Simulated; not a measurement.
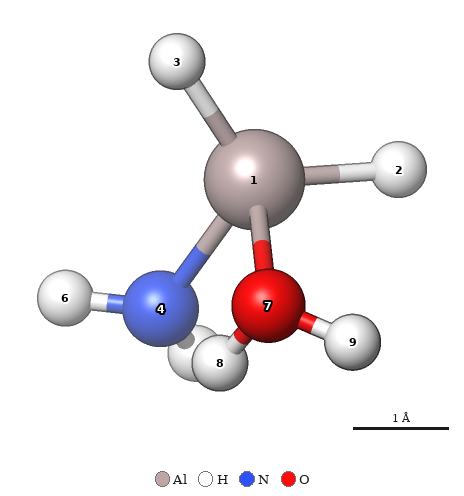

*The structure as given in the input (ball-and-stick view, seen at a tilt; atoms are numbered from 1 in the order of the input). Sticks mark near contacts.*

Bond lengths as drawn: Al–H 1.59 to 1.60 Å, Al–N 1.86 Å, Al–O 2.03 Å, H–N 1.02 Å and H–O 0.97 to 1.01 Å.

**Run report: AlNH$_{6}$O, nudged elastic band (part 1 of 2)**

AlNH$_{6}$O, computed with RKS B3LYP-D4/6-31G*.

The run did not end well. It belongs to a series of runs on one base structure; here: band between the two ends.

The input
```yaml
crystal:
  periodic: [false, false, false]
  atoms:
    - { symbol: Al, position_ang: [0.056078, 0.017165, 0.103116] }
    - { symbol: H, position_ang: [-0.010925, -0.861702, 1.436292] }
    - { symbol: H, position_ang: [1.358726, 0.118011, -0.800341] }
    - { symbol: "N", position_ang: [-1.579154, 0.26364, -0.752765] }
    - { symbol: H, position_ang: [-2.376318, -0.302501, -0.476284] }
    - { symbol: H, position_ang: [-1.611342, 0.373888, -1.762221] }
    - { symbol: O, position_ang: [-0.300737, 1.883937, 0.811962] }
    - { symbol: H, position_ang: [-1.167413, 1.789088, 0.306645] }
    - { symbol: H, position_ang: [-0.514517, 1.925874, 1.759795] }
basis:
  gaussian: { orbitals: "6-31G*" }
hamiltonian:
  xc: b3lyp
  dispersion: d4
neb:
  order_check: false
  images: 5
  f_tol: 0.05
  max_iterations: 60
  final_atoms:
    - { symbol: Al, position_ang: [-0.1360914, 0.5616129, -0.69709207] }
    - { symbol: H, position_ang: [-0.20089207, 0.33051292, 3.2450889] }
    - { symbol: H, position_ang: [1.21865057, -0.12965311, -1.10792757] }
    - { symbol: "N", position_ang: [-1.67906654, -0.02283861, -1.36360303] }
    - { symbol: H, position_ang: [-1.73660928, -0.81589819, -1.99206259] }
    - { symbol: H, position_ang: [-2.6035097, 0.35106864, -1.18760972] }
    - { symbol: O, position_ang: [-0.05944977, 1.88202595, 0.39805639] }
    - { symbol: H, position_ang: [-0.85137128, 2.33426625, 0.71449103] }
    - { symbol: H, position_ang: [-0.09726253, 0.71630324, 2.61685765] }
  initial_path:
    images:
      - { positions_ang: [[0.056078, 0.017165, 0.103116], [-0.010925, -0.861702, 1.436292], [1.358726, 0.118011, -0.800341], [-1.579154, 0.26364, -0.752765], [-2.376318, -0.302501, -0.476284], [-1.611342, 0.373888, -1.762221], [-0.300737, 1.883937, 0.811962], [-1.167413, 1.789088, 0.306645], [-0.514517, 1.925874, 1.759795]] }
      - { positions_ang: [[0.03581095, 0.00882982, 0.07653727], [-0.02284653, -0.56785757, 1.6017674], [1.36015566, 0.06772796, -0.77571596], [-1.60138192, 0.17412943, -0.82619886], [-2.35929264, -0.47265199, -0.61007408], [-1.69840021, 0.51752501, -1.71434782], [-0.28675781, 1.90952271, 0.75643895], [-1.1746845, 1.95017931, 0.33988044], [-0.39820501, 1.61999531, 1.77791165]] }
      - { positions_ang: [[0.01554391, 0.00049464, 0.04995855], [-0.03476805, -0.27401314, 1.76724281], [1.36158532, 0.01744492, -0.75109091], [-1.62360984, 0.08461885, -0.89963271], [-2.34226728, -0.64280298, -0.74386417], [-1.78545843, 0.66116203, -1.66647463], [-0.27277862, 1.93510842, 0.7009159], [-1.18195599, 2.11127062, 0.37311588], [-0.28189303, 1.31411663, 1.7960283]] }
      - { positions_ang: [[-0.00472314, -0.00784054, 0.02337982], [-0.04668958, 0.01983129, 1.93271821], [1.36301498, -0.03283812, -0.72646587], [-1.64583775, -0.00489172, -0.97306657], [-2.32524193, -0.81295396, -0.87765425], [-1.87251664, 0.80479904, -1.61860145], [-0.25879942, 1.96069413, 0.64539285], [-1.18922749, 2.27236193, 0.40635132], [-0.16558104, 1.00823794, 1.81414495]] }
      - { positions_ang: [[-0.04851256, 0.18197727, -0.21677748], [-0.09809041, 0.12339184, 2.37017511], [1.31489351, -0.06510978, -0.85361977], [-1.65691402, -0.01087402, -1.10324539], [-2.12903104, -0.81393537, -1.2491237], [-2.11618099, 0.65355557, -1.47493754], [-0.19234954, 1.93447141, 0.56294736], [-1.07660875, 2.29299671, 0.50906455], [-0.1428082, 0.91092638, 2.08171585]] }
      - { positions_ang: [[-0.09230198, 0.37179509, -0.45693477], [-0.14949124, 0.22695238, 2.80763201], [1.26677204, -0.09738144, -0.98077367], [-1.66799028, -0.01685631, -1.23342421], [-1.93282016, -0.81491678, -1.62059314], [-2.35984534, 0.5023121, -1.33127363], [-0.12589966, 1.90824868, 0.48050188], [-0.96399002, 2.31363148, 0.61177779], [-0.12003536, 0.81361481, 2.34928675]] }
      - { positions_ang: [[-0.1360914, 0.5616129, -0.69709207], [-0.20089207, 0.33051292, 3.2450889], [1.21865057, -0.12965311, -1.10792757], [-1.67906654, -0.02283861, -1.36360303], [-1.73660928, -0.81589819, -1.99206259], [-2.6035097, 0.35106864, -1.18760972], [-0.05944977, 1.88202595, 0.39805639], [-0.85137128, 2.33426625, 0.71449103], [-0.09726253, 0.71630324, 2.61685765]] }
```

Command:
```bash
dft run input.yaml --threads 1 --pin off --max-ram 2048MiB --backend cpu --events-out ev --progress --plain --runs-dir out
```

What the program printed
```
Engine: dft, x86_64-unknown-linux-gnu
Functional definition: B3LYP
  parameter a0 = 0.2
  parameter ax = 0.72
  parameter ac = 0.81
  exchange = (1 - a0 - ax)*slater_x + ax*b88_x + a0*exact_x
  correlation = (1 - ac)*vwn_rpa_c + ac*lyp_c
673 factors; integrals over basis functions are off by at most 4.3e-4 eV
mean field evaluation 1: about -10224.1143 eV, gradient 6.8e1 eV
mean field evaluation 2: about -10207.9383 eV, gradient 1.0e2 eV
mean field evaluation 4: about -10232.7603 eV, gradient 8.0e0 eV
mean field evaluation 8: about -10232.8756 eV, gradient 1.6e-2 eV
mean field -10232.87556532 eV, -376.0512409334 hartree, gradient 1.6e-5 eV, S^2 0.000000; 0 other end points of the search recorded, 0 dependent functions left out
the calculation of the forces begins
reference -10232.87581289 eV, -376.0512500312 hartree; 17, 17 occupied and 44, 44 virtual orbitals, 673 factors
673 factors; integrals over basis functions are off by at most 8.4e-4 eV
mean field evaluation 16: about -10198.2920 eV, gradient 1.3e2 eV
mean field -10233.27228117 eV, -376.0658199718 hartree, gradient 1.3e-5 eV, S^2 0.000000; 0 other end points of the search recorded, 0 dependent functions left out
[... from here on the field's lines of each further geometry are left out, up to the last ...]
NEB iter   1: max|band force component| = 9.236e0 eV/Å  barrier→ = 2.3765 eV  barrier← = 2.7475 eV  Δτ_max = 0.2000 Å  (166 SCF iters)
NEB iter   2: max|band force component| = 2.172e0 eV/Å  barrier→ = 1.3489 eV  barrier← = 1.7200 eV  Δτ_max = 0.1993 Å  (135 SCF iters)
NEB iter   3: max|band force component| = 1.551e0 eV/Å  barrier→ = 0.7226 eV  barrier← = 1.0936 eV  Δτ_max = 0.1952 Å  (132 SCF iters)
NEB iter   4: max|band force component| = 8.116e-1 eV/Å  barrier→ = 0.6725 eV  barrier← = 1.0436 eV  Δτ_max = 0.1964 Å  (124 SCF iters)
NEB iter   5: max|band force component| = 4.918e-1 eV/Å  barrier→ = 0.5931 eV  barrier← = 0.9642 eV  CI = image 2  Δτ_max = 0.1950 Å  (124 SCF iters)
NEB iter   6: max|band force component| = 6.796e-1 eV/Å  barrier→ = 0.7365 eV  barrier← = 1.1075 eV  CI = image 2  Δτ_max = 0.0991 Å  (123 SCF iters)
NEB iter   7: max|band force component| = 7.215e-1 eV/Å  barrier→ = 0.7664 eV  barrier← = 1.1374 eV  CI = image 2  Δτ_max = 0.1977 Å  (117 SCF iters)
NEB iter   8: max|band force component| = 8.071e-1 eV/Å  barrier→ = 0.7810 eV  barrier← = 1.1520 eV  CI = image 2  Δτ_max = 0.1979 Å  (122 SCF iters)
NEB iter   9: max|band force component| = 9.552e-1 eV/Å  barrier→ = 0.7568 eV  barrier← = 1.1279 eV  CI = image 2  Δτ_max = 0.1981 Å  (123 SCF iters)
NEB iter  10: max|band force component| = 1.106e0 eV/Å  barrier→ = 0.7381 eV  barrier← = 1.1091 eV  CI = image 2  Δτ_max = 0.1978 Å  (121 SCF iters)
NEB iter  11: max|band force component| = 1.306e0 eV/Å  barrier→ = 0.7150 eV  barrier← = 1.0861 eV  CI = image 2  Δτ_max = 0.1970 Å  (125 SCF iters)
NEB iter  12: max|band force component| = 1.526e0 eV/Å  barrier→ = 0.7238 eV  barrier← = 1.0948 eV  CI = image 2  Δτ_max = 0.1970 Å  (122 SCF iters)
NEB iter  13: max|band force component| = 1.058e0 eV/Å  barrier→ = 0.7850 eV  barrier← = 1.1560 eV  CI = image 2  Δτ_max = 0.1963 Å  (123 SCF iters)
NEB iter  14: max|band force component| = 1.146e0 eV/Å  barrier→ = 0.7306 eV  barrier← = 1.1016 eV  CI = image 2  Δτ_max = 0.1962 Å  (122 SCF iters)
NEB iter  15: max|band force component| = 1.134e0 eV/Å  barrier→ = 0.6779 eV  barrier← = 1.0489 eV  CI = image 2  Δτ_max = 0.1963 Å  (127 SCF iters)
NEB iter  16: max|band force component| = 1.159e0 eV/Å  barrier→ = 0.5886 eV  barrier← = 0.9596 eV  CI = image 2  Δτ_max = 0.1967 Å  (126 SCF iters)
NEB iter  17: max|band force component| = 1.141e0 eV/Å  barrier→ = 0.5915 eV  barrier← = 0.9626 eV  CI = image 2  Δτ_max = 0.1964 Å  (127 SCF iters)
NEB iter  18: max|band force component| = 1.054e0 eV/Å  barrier→ = 0.7457 eV  barrier← = 1.1167 eV  CI = image 2  Δτ_max = 0.1996 Å  (127 SCF iters)
NEB iter  19: max|band force component| = 1.520e0 eV/Å  barrier→ = 0.7797 eV  barrier← = 1.1507 eV  CI = image 2  Δτ_max = 0.1960 Å  (123 SCF iters)
NEB iter  20: max|band force component| = 1.738e0 eV/Å  barrier→ = 1.0609 eV  barrier← = 1.4319 eV  CI = image 2  Δτ_max = 0.1959 Å  (127 SCF iters)
NEB iter  21: max|band force component| = 2.025e0 eV/Å  barrier→ = 1.3128 eV  barrier← = 1.6839 eV  CI = image 2  Δτ_max = 0.1988 Å  (129 SCF iters)
NEB iter  22: max|band force component| = 2.127e0 eV/Å  barrier→ = 1.5082 eV  barrier← = 1.8792 eV  CI = image 2  Δτ_max = 0.1996 Å  (129 SCF iters)
NEB iter  23: max|band force component| = 2.277e0 eV/Å  barrier→ = 1.3377 eV  barrier← = 1.7087 eV  CI = image 2  Δτ_max = 0.1930 Å  (128 SCF iters)
NEB iter  24: max|band force component| = 2.467e0 eV/Å  barrier→ = 1.4023 eV  barrier← = 1.7734 eV  CI = image 2  Δτ_max = 0.1995 Å  (127 SCF iters)
NEB iter  25: max|band force component| = 2.513e0 eV/Å  barrier→ = 1.3827 eV  barrier← = 1.7537 eV  CI = image 2  Δτ_max = 0.1962 Å  (127 SCF iters)
NEB iter  26: max|band force component| = 2.497e0 eV/Å  barrier→ = 1.3231 eV  barrier← = 1.6941 eV  CI = image 2  Δτ_max = 0.1969 Å  (128 SCF iters)
NEB iter  27: max|band force component| = 2.761e0 eV/Å  barrier→ = 1.2340 eV  barrier← = 1.6050 eV  CI = image 2  Δτ_max = 0.2000 Å  (126 SCF iters)
NEB iter  28: max|band force component| = 3.106e0 eV/Å  barrier→ = 1.2358 eV  barrier← = 1.6068 eV  CI = image 2  Δτ_max = 0.1973 Å  (125 SCF iters)
NEB iter  29: max|band force component| = 3.328e0 eV/Å  barrier→ = 1.0979 eV  barrier← = 1.4690 eV  CI = image 2  Δτ_max = 0.1971 Å  (127 SCF iters)
NEB iter  30: max|band force component| = 2.728e0 eV/Å  barrier→ = 0.9622 eV  barrier← = 1.3332 eV  CI = image 2  Δτ_max = 0.1960 Å  (123 SCF iters)
NEB iter  31: max|band force component| = 2.367e0 eV/Å  barrier→ = 0.7004 eV  barrier← = 1.0715 eV  CI = image 2  Δτ_max = 0.1991 Å  (122 SCF iters)
NEB iter  32: max|band force component| = 1.902e0 eV/Å  barrier→ = 0.4469 eV  barrier← = 0.8179 eV  CI = image 2  Δτ_max = 0.1993 Å  (119 SCF iters)
NEB iter  33: max|band force component| = 3.488e0 eV/Å  barrier→ = 0.4813 eV  barrier← = 0.8523 eV  CI = image 2  Δτ_max = 0.1021 Å  (118 SCF iters)
NEB iter  34: max|band force component| = 3.017e0 eV/Å  barrier→ = 0.4396 eV  barrier← = 0.8106 eV  CI = image 2  Δτ_max = 0.2000 Å  (115 SCF iters)
NEB iter  35: max|band force component| = 1.653e0 eV/Å  barrier→ = 0.3792 eV  barrier← = 0.7502 eV  CI = image 2  Δτ_max = 0.2000 Å  (123 SCF iters)
NEB iter  36: max|band force component| = 8.534e-1 eV/Å  barrier→ = 0.2153 eV  barrier← = 0.5863 eV  CI = image 2  Δτ_max = 0.2000 Å  (125 SCF iters)
NEB iter  37: max|band force component| = 5.104e-1 eV/Å  barrier→ = 0.2395 eV  barrier← = 0.6105 eV  CI = image 2  Δτ_max = 0.1996 Å  (122 SCF iters)
NEB iter  38: max|band force component| = 4.637e-1 eV/Å  barrier→ = 0.2329 eV  barrier← = 0.6039 eV  CI = image 2  Δτ_max = 0.1976 Å  (123 SCF iters)
NEB iter  39: max|band force component| = 3.816e-1 eV/Å  barrier→ = 0.1187 eV  barrier← = 0.4898 eV  CI = image 2  Δτ_max = 0.1984 Å  (125 SCF iters)
NEB iter  40: max|band force component| = 7.151e-1 eV/Å  barrier→ = 0.0612 eV  barrier← = 0.4322 eV  CI = image 1  Δτ_max = 0.2000 Å  (123 SCF iters)
NEB iter  41: max|band force component| = 5.448e-1 eV/Å  barrier→ = 0.1329 eV  barrier← = 0.5039 eV  CI = image 2  Δτ_max = 0.2000 Å  (125 SCF iters)
NEB iter  42: max|band force component| = 1.075e0 eV/Å  barrier→ = 0.0901 eV  barrier← = 0.4611 eV  CI = image 1  Δτ_max = 0.1973 Å  (127 SCF iters)
NEB iter  43: max|band force component| = 1.073e0 eV/Å  barrier→ = 0.2705 eV  barrier← = 0.6415 eV  CI = image 2  Δτ_max = 0.1986 Å  (121 SCF iters)
NEB iter  44: max|band force component| = 3.503e0 eV/Å  barrier→ = 0.4372 eV  barrier← = 0.8082 eV  CI = image 2  Δτ_max = 0.0998 Å  (121 SCF iters)
NEB iter  45: max|band force component| = 2.479e0 eV/Å  barrier→ = 0.3557 eV  barrier← = 0.7267 eV  CI = image 2  Δτ_max = 0.1984 Å  (119 SCF iters)
NEB iter  46: max|band force component| = 1.026e0 eV/Å  barrier→ = 0.2706 eV  barrier← = 0.6416 eV  CI = image 2  Δτ_max = 0.1994 Å  (122 SCF iters)
NEB iter  47: max|band force component| = 8.098e-1 eV/Å  barrier→ = 0.2893 eV  barrier← = 0.6603 eV  CI = image 2  Δτ_max = 0.1996 Å  (118 SCF iters)
NEB iter  48: max|band force component| = 8.395e-1 eV/Å  barrier→ = 0.2720 eV  barrier← = 0.6430 eV  CI = image 2  Δτ_max = 0.1964 Å  (120 SCF iters)
NEB iter  49: max|band force component| = 1.323e0 eV/Å  barrier→ = 0.2424 eV  barrier← = 0.6134 eV  CI = image 2  Δτ_max = 0.1998 Å  (122 SCF iters)
NEB iter  50: max|band force component| = 1.724e0 eV/Å  barrier→ = 0.3468 eV  barrier← = 0.7178 eV  CI = image 2  Δτ_max = 0.1028 Å  (119 SCF iters)
NEB iter  51: max|band force component| = 1.370e0 eV/Å  barrier→ = 0.3272 eV  barrier← = 0.6983 eV  CI = image 2  Δτ_max = 0.1988 Å  (118 SCF iters)
NEB iter  52: max|band force component| = 1.102e0 eV/Å  barrier→ = 0.3929 eV  barrier← = 0.7639 eV  CI = image 2  Δτ_max = 0.2000 Å  (120 SCF iters)
NEB iter  53: max|band force component| = 1.158e0 eV/Å  barrier→ = 0.4082 eV  barrier← = 0.7792 eV  CI = image 2  Δτ_max = 0.1977 Å  (123 SCF iters)
NEB iter  54: max|band force component| = 1.680e0 eV/Å  barrier→ = 0.4698 eV  barrier← = 0.8409 eV  CI = image 2  Δτ_max = 0.1997 Å  (120 SCF iters)
NEB iter  55: max|band force component| = 1.447e0 eV/Å  barrier→ = 0.4736 eV  barrier← = 0.8446 eV  CI = image 2  Δτ_max = 0.1782 Å  (122 SCF iters)
NEB iter  56: max|band force component| = 1.420e0 eV/Å  barrier→ = 0.5453 eV  barrier← = 0.9163 eV  CI = image 2  Δτ_max = 0.1965 Å  (116 SCF iters)
NEB iter  57: max|band force component| = 1.567e0 eV/Å  barrier→ = 0.4716 eV  barrier← = 0.8426 eV  CI = image 2  Δτ_max = 0.1451 Å  (120 SCF iters)
NEB iter  58: max|band force component| = 1.860e0 eV/Å  barrier→ = 0.6183 eV  barrier← = 0.9894 eV  CI = image 2  Δτ_max = 0.0732 Å  (118 SCF iters)
NEB iter  59: max|band force component| = 1.748e0 eV/Å  barrier→ = 0.5972 eV  barrier← = 0.9683 eV  CI = image 2  Δτ_max = 0.1461 Å  (114 SCF iters)
the calculation of the forces begins
reference -10233.23443502 eV, -376.0644291514 hartree; 17, 17 occupied and 44, 44 virtual orbitals, 673 factors
these checks for a lower state are left out or cut short: starts, cluster_reference, orbital_swaps, neighbouring_geometries, increment
673 factors; integrals over basis functions are off by at most 8.8e-4 eV
mean field -10233.24897974 eV, -376.0649636603 hartree, gradient 2.3e-5 eV, S^2 0.000000; 0 other end points of the search recorded, 0 dependent functions left out
the calculation of the forces begins
reference -10233.24924068 eV, -376.0649732495 hartree; 17, 17 occupied and 44, 44 virtual orbitals, 673 factors
NEB iter  60: max|band force component| = 1.561e0 eV/Å  barrier→ = 0.6133 eV  barrier← = 0.9843 eV  CI = image 2  Δτ_max = 0.1971 Å  (114 SCF iters)
```

Time and hardware: the B3LYP-D4/6-31G* path search behind this (9 atoms in its input) lasted 4.9 min of wall time on one thread of AMD EPYC 9R45 (Zen 5), with a peak memory of 0.13 GiB. The host was shared, and the program was a development build.
